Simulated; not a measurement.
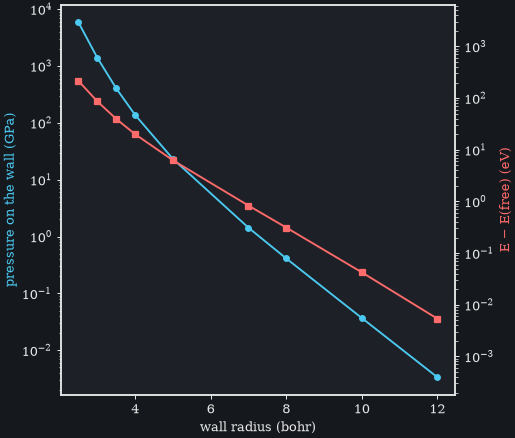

System: the neutral mendelevium atom, configuration [Rn] 5f13 7s2 (high spin). It is put inside a hard spherical wall of varying radius. The calculation used the in-house radial solver at this level: scalar-relativistic Kohn-Sham, PBE, spin-polarised, spherical densities, finite nucleus. The plot shows the pressure on the wall (left axis) and the energy above the free species (right axis).

How do pressure and energy grow as the wall closes in?

The pressure grows from 0.0034 GPa at 12 bohr through 23 GPa at 5 bohr to 5800 GPa at 2.5 bohr, and the energy above the free species from 0.00537 eV through 6.26 eV to 215.1 eV. The pressure is −dE/dV with V = 4πR³/3.

Time and hardware: 11 timed runs behind this took 0.53 to 0.68 s of wall time each (median 0.63 s), on one thread (processor not recorded).
